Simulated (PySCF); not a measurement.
**CH5Sb, SMILES `C[SbH2]`: what the electrons do**

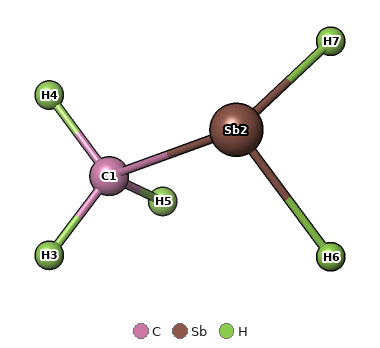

The molecule, with its atoms numbered as below. No frequency check shows the geometry to be a minimum.

Cartesian coordinates (Å):

```
C1       1.8298   -0.0111   -0.0001
Sb2     -0.3278    0.0478    0.0007
H3       2.2067    0.5077   -0.8746
H4       2.2070    0.4837    0.8873
H5       2.1783   -1.0368   -0.0140
H6      -0.4266   -1.1476   -1.2001
H7      -0.4262   -1.1799    1.1683
```

### 1. Bonding charge

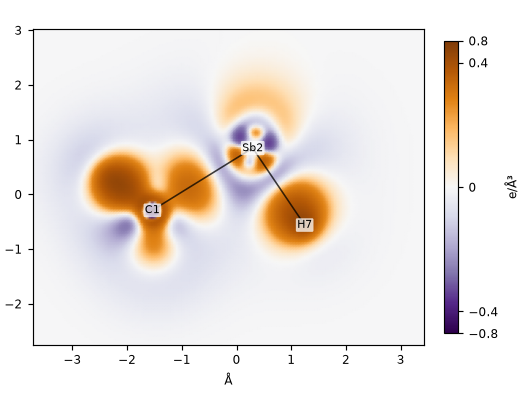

Deformation density (molecule less spherical, spin-averaged free atoms) in the plane of C1, Sb2 and H7; colour scale in e/Å³, logarithmic beyond ±0.1; orange: gain, purple: loss.

Computed with PySCF, PBE/def2-TZVP, geometry: GFN2-xTB. Core potentials replace the inner electrons of Sb; spin–orbit coupling isn't included.

**How much density has each bond in this plane gained at its critical point, relative to the free atoms?**

Sb2–H7: +0.20 e/Å³ at the bond critical point (bond length 1.70 Å, Mayer order 1.0). C1–Sb2: +0.14 e/Å³ at the bond critical point (bond length 2.16 Å, Mayer order 1.0). In all, 1.4 electrons gather in the regions of gain relative to the promolecule. A small or negative value marks a very polar bond, one between electron-rich atoms, whose free-atom densities already overlap strongly, a long bond to a heavier atom, or a closed-shell contact such as a hydrogen bond.

**Where do the Hirshfeld charges lie?**

The highest Hirshfeld charge is on Sb2 (+0.22 e), the lowest on C1 (−0.18 e).

### 2. Bond critical points

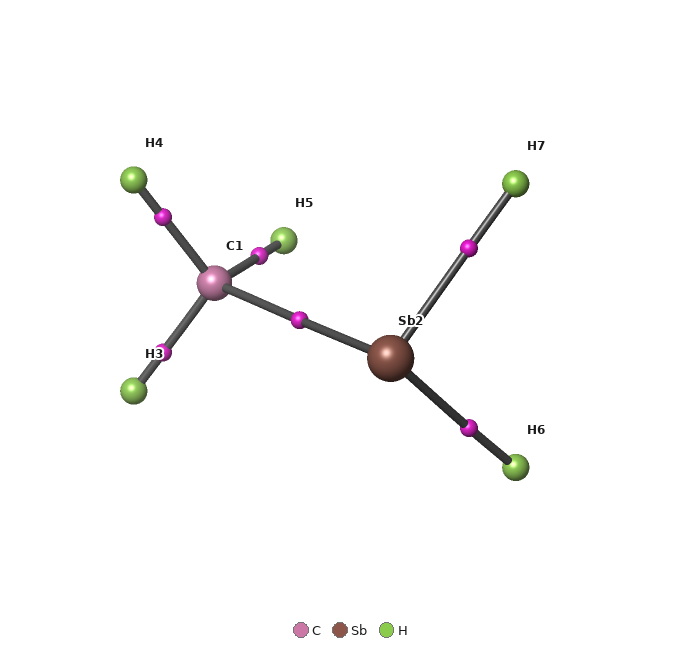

Molecular graph of the electron density (QTAIM): bond paths, bond critical points (magenta), ring points (cyan, if any); weak paths are dashed.

**How many critical points of each kind are there, and does the count close?**

7 nuclei, 6 bond, 0 ring and 0 cage critical points: 7 − 6 + 0 − 0 = 1, as the Poincaré–Hopf relation requires.

**Tabulate density, Laplacian, ellipticity and energy density at the bond critical points (atomic units).**

```json
{"bond": "C1–H5", "length (Å)": "1.083", "ρ (a.u.)": "0.278", "∇²ρ (a.u.)": "−0.93", "ε": "0.01", "H (a.u.)": "−0.278"}
{"bond": "C1–H4 (2 alike)", "length (Å)": "1.084", "ρ (a.u.)": "0.277", "∇²ρ (a.u.)": "−0.92", "ε": "0.01", "H (a.u.)": "−0.277"}
{"bond": "Sb2–H7 (2 alike)", "length (Å)": "1.697", "ρ (a.u.)": "0.121", "∇²ρ (a.u.)": "+0.03", "ε": "0.02", "H (a.u.)": "−0.065"}
{"bond": "C1–Sb2", "length (Å)": "2.158", "ρ (a.u.)": "0.107", "∇²ρ (a.u.)": "+0.06", "ε": "0.01", "H (a.u.)": "−0.045"}
```

**What kind of interaction is C1–Sb2?**

Polar or intermediate (positive Laplacian, negative energy density H): ρ = 0.107, ∇²ρ = +0.06, H = −0.045 a.u.

### 3. Local ionisation energy

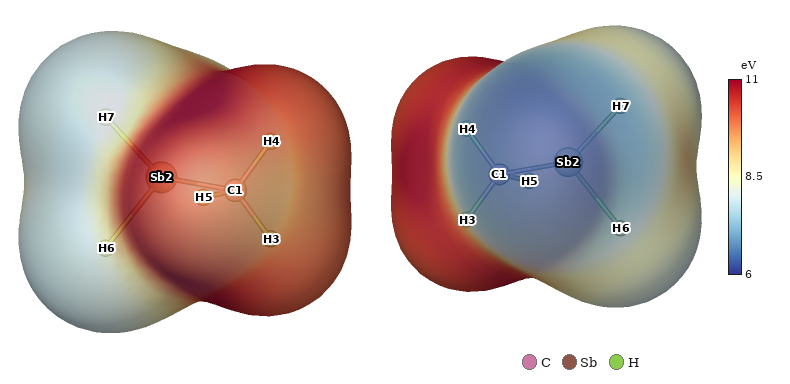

Average local ionisation energy on the surface of electron density 0.001 a.u. (back view left, front view right).

**Where are the most loosely bound electrons on this surface?**

The lowest value is 6.4 eV, 2.5 Å from Sb2. Further minima include 7.8 eV, 1.6 Å from H6, and at like points elsewhere; 9.4 eV, 1.7 Å from H5. For comparison, the highest occupied orbital lies at −6.1 eV.

**What volume does the surface enclose, and what is the dipole moment?**

About 96 Å³; the dipole moment is 0.7 D.

### 4. In an electric field

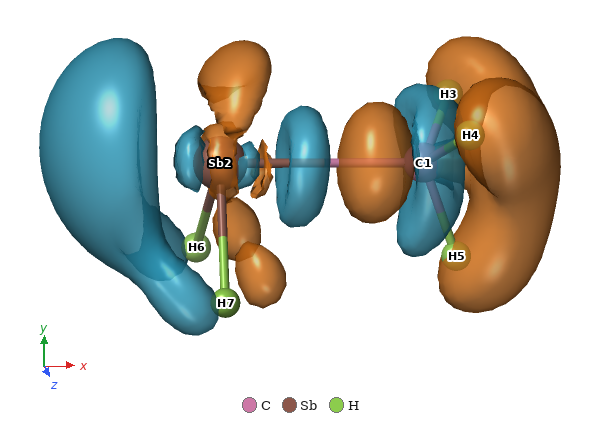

Change of the electron density in a uniform field of 0.21 V/Å, surfaces at ±0.002 e/Å³ (light blue: gain, orange: loss).

Level of theory: PBE/def2-TZVP (PySCF), at a geometry from GFN2-xTB. Core potentials replace the inner electrons of Sb; spin–orbit coupling isn't included. A basis without diffuse functions makes polarisabilities too small.

**Along which Cartesian direction does the field point?**

Along +x: electrons gather on the −x side, against the field.

**How large is the response?**

The induced dipole is 0.65 D (along the field); α along this axis, from the fields in both directions, is 64 bohr³ (9.5 Å³).

**Which atoms gain and lose the most charge?**

Electrons gather most on Sb2 (Hirshfeld charge changes by −0.023 e) and leave C1 most (+0.009 e); 0.049 electrons are displaced in all.

### 5. Removing or adding an electron

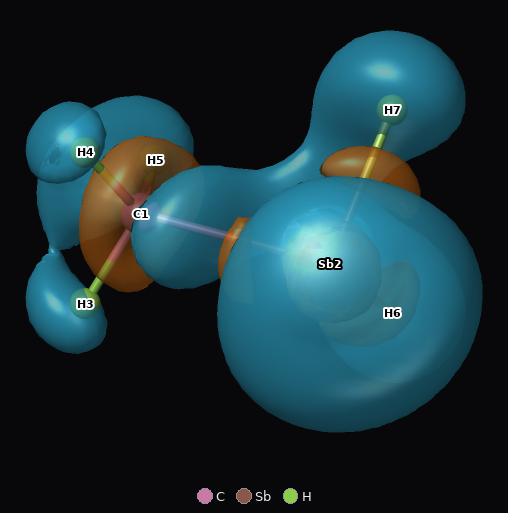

Fukui function f⁻ = ρ(N) − ρ(N−1) at fixed geometry, surfaces at ±0.02 e/Å³ (light blue positive, orange negative).

Method: PBE/def2-TZVP; geometry: GFN2-xTB; program: PySCF. Core potentials replace the inner electrons of Sb; spin–orbit coupling isn't included.

**On which atoms does the density change most on removal of an electron?**

f⁻ (Hirshfeld-condensed) is largest on Sb2 (0.54); the vertical ionisation energy is 9.26 eV. Condensed values hint at sites of electrophilic attack but needn't mark the atom that reacts. Orbital relaxation makes it negative in places (0.11 e in all).

The PySCF runs shown took 12 s, 24 s and 3.6 min on 1 thread of Arm Neoverse V1, on a shared host.
